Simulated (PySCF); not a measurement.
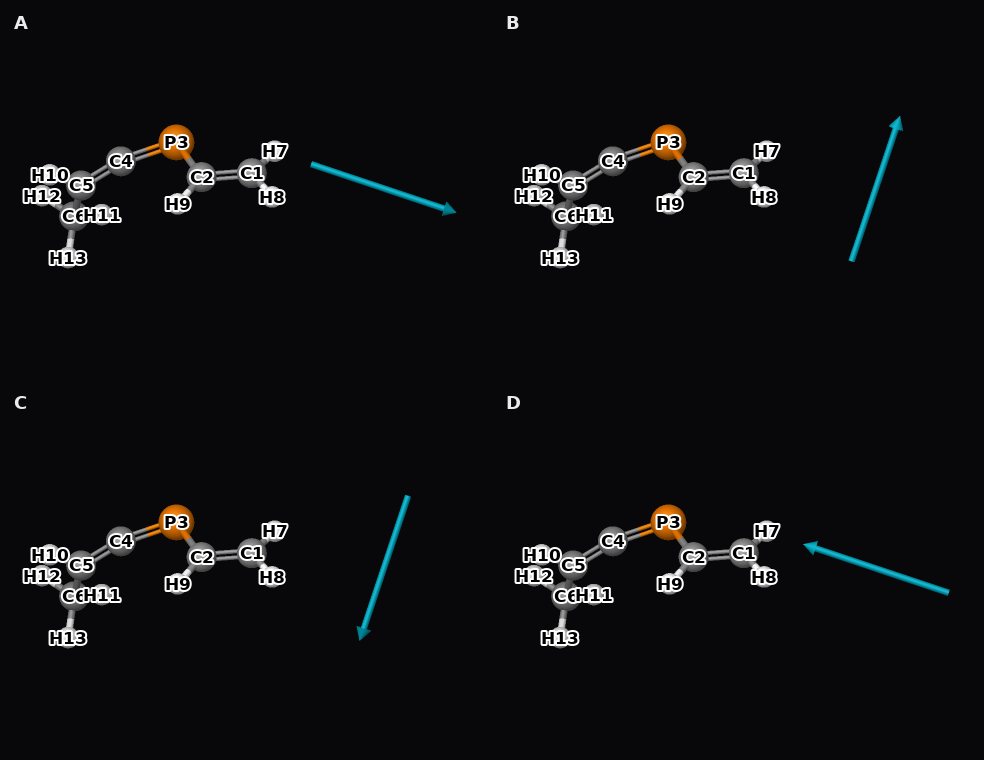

The same molecule four times, each with an arrow. Geometry: a distorted geometry made from a computed GFN2-xTB structure, not a minimum. Level of theory: CAM-B3LYP/def2-SVPD, gas phase (PySCF 2.14.0).

Question: Which arrow points along the dipole moment, from the negative to the positive end?

Answer: C. The dipole moment is 1.33 D; it points from the side of H7 to the side of H13 (the outermost atoms at the two ends).

Timing: the TDDFT CAM-B3LYP/def2-SVPD run behind this (13 atoms in its input) took 27 s of wall time on one thread of Intel Xeon Platinum 8259CL, with a peak memory of 0.78 GiB. The host was shared with other jobs.
